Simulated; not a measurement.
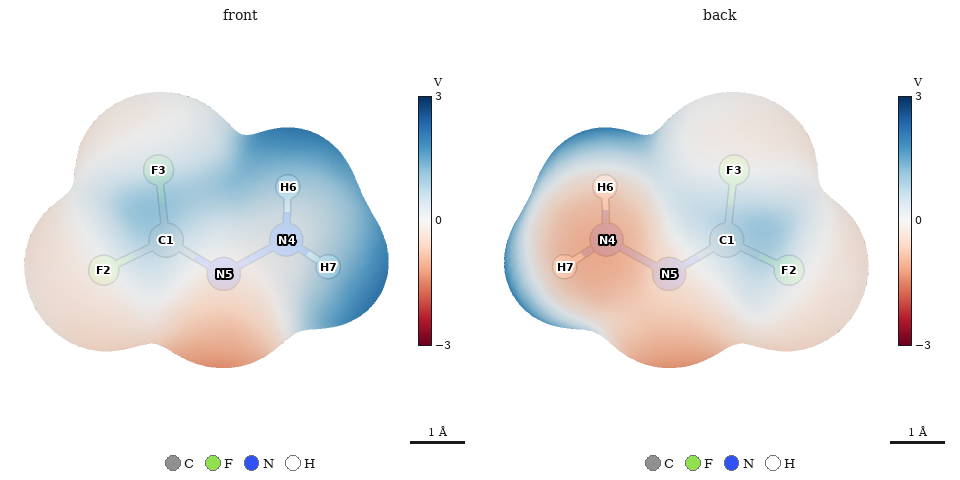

CH2F2N2 (SMILES NN=C(F)F). The molecular electrostatic potential painted on the density surface at 0.002 e/bohr³, seen from the front and from behind; the colour scale runs from red (negative) to blue (positive).

Geometry: B3LYP-D3(BJ)/def2-SVP.

The calculation used isolated molecule in a Gaussian basis; Kohn-Sham density functional theory, functional PBE0.

```yaml
atoms:
  - { symbol: C, position_ang: [1.2804, 0.5486, 2.4346] }
  - { symbol: F, position_ang: [2.1034, 1.4840, 2.8508] }
  - { symbol: F, position_ang: [1.3159, -0.5027, 3.2532] }
  - { symbol: N, position_ang: [-0.2014, -0.3944, 0.9944] }
  - { symbol: N, position_ang: [0.5744, 0.6578, 1.4110] }
  - { symbol: H, position_ang: [-0.5395, -0.9973, 1.7477] }
  - { symbol: H, position_ang: [-0.9727, -0.0439, 0.4345] }
```

Question: Where is the surface potential most negative and most positive?

Answer: The most negative region (about −1.3 V) lies over N5, the most positive (about +2.1 V) over H6 and H7. N5 is a likely acceptor of a hydrogen bond.

The run behind this (7 atoms in its input) took 17 s of wall time on one thread of AMD EPYC (Zen 3). Command: `dft run input.yaml --threads 1 --pin off --max-ram 2610MiB --events-out events.jsonl --progress --plain --runs-dir runs`. The host was shared, so the time is rough. The program was a development build.
